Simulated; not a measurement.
## Electronic structure of BClH$_{2}$O···H$_{2}$ in real space

| atom | x (Å) | y (Å) | z (Å) |
| --- | --- | --- | --- |
| B | 0.0512 | -0.5335 | 0.0552 |
| Cl | -0.0457 | -0.9704 | 1.7754 |
| H | 1.1051 | -0.1982 | -0.4107 |
| O | -1.0383 | -0.5743 | -0.7259 |
| H | -1.8382 | -0.8528 | -0.2566 |
| H | -0.3168 | 2.6235 | 0.5669 |
| H | -0.1911 | 2.3089 | 1.2455 |

These are results of RKS r2SCAN-D4/def2-SVP, not measurements.

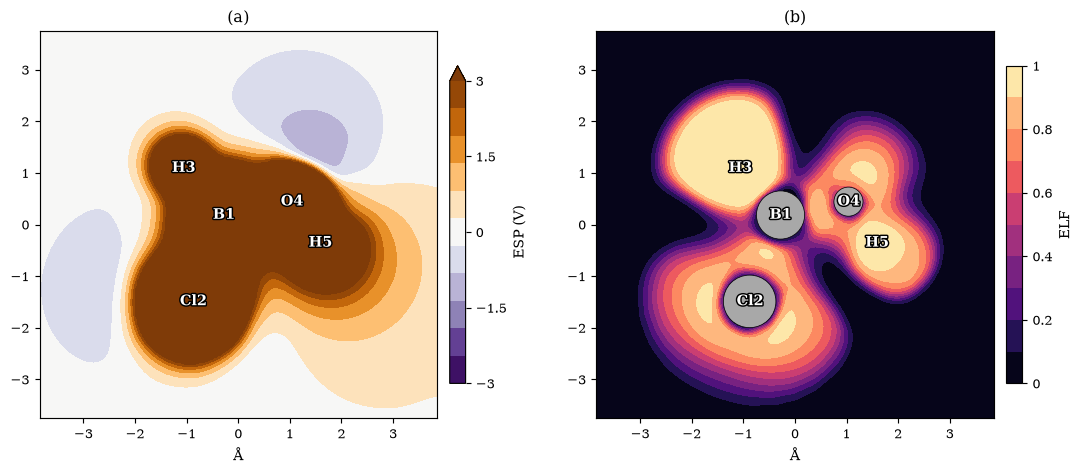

Figure 1. (a) electrostatic potential; (b) electron localisation function on the plane of atoms B1, O4 and H5. Grey discs cover the atomic cores in the ELF map.

Read the bonding off the picture.

The section cuts through B, Cl, H and O sites. B–O (1.34 Å): the ELF peaks at about 0.90 between the atoms: a polar covalent bond. B–Cl (1.78 Å): the ELF peaks at about 0.90 between the atoms: a polar covalent bond. O–H (0.97 Å): the ELF climbs to about 1 towards the hydrogen, as it does in any bond to H (an ordinary covalent bond to hydrogen). B–H (1.20 Å): the ELF climbs to about 1 towards the hydrogen; an ordinary covalent bond to hydrogen. The ELF also peaks beside Cl2 and O4, away from the bonds: lone-pair regions. Outside the dense part of the complex the potential is most negative (−1.1 V) near O4.

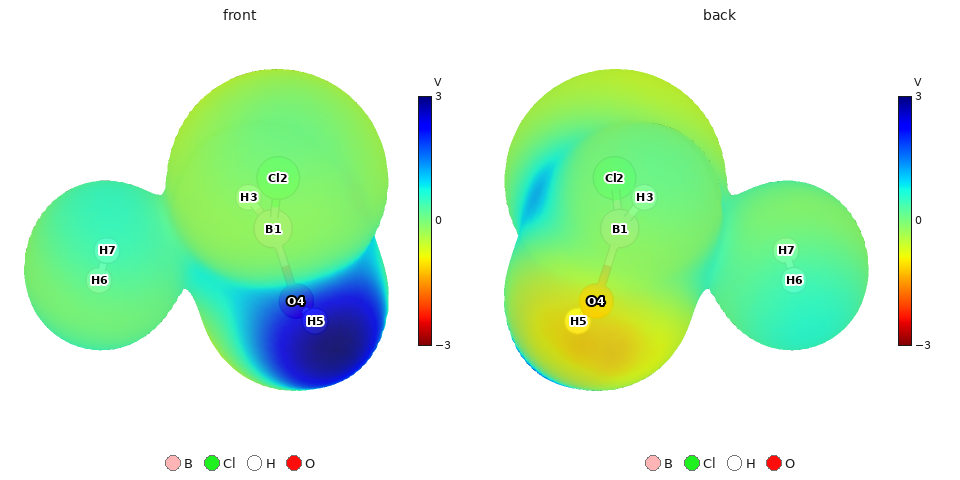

Figure 2. The molecular electrostatic potential painted on the density surface at 0.002 e/bohr³, seen from the front and from behind; red is negative and blue positive.

Which sites attract a positive test charge, and which a negative one?

A positive charge is drawn to the negative regions and a negative charge to the positive ones. The most negative region (about −1.0 V) lies over O4, the most positive (about +2.9 V) over H5. O4 is a likely acceptor of a hydrogen bond.

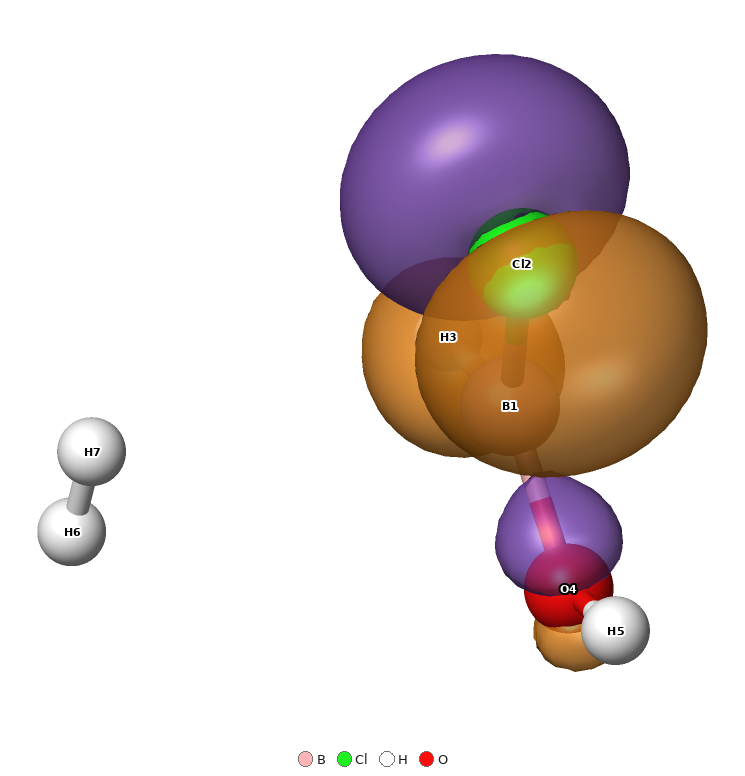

Figure 3. The HOMO at ±0.15 Å⁻³ᐟ² (orange and purple are the two phases), seen across its widest extent.

Where does this orbital lie, and at what energy?

It lies mainly on Cl2 (about 80 %), B1 (about 10 %) and H3 (about 5 %); largely a lone pair of Cl2. Its energy is −7.88 eV.

Run time: the r2SCAN-D4/def2-SVP relaxation behind this (7 atoms in its input) needed 12 s of wall time on 2 threads of Arm Neoverse V1, with a peak memory of 0.14 GiB. Launch command: `dft run input.yaml --threads 2 --pin off --max-ram 3072MiB --backend cpu --events-out ev --progress --plain --runs-dir out`. The host was shared with other jobs. The program was a development build.
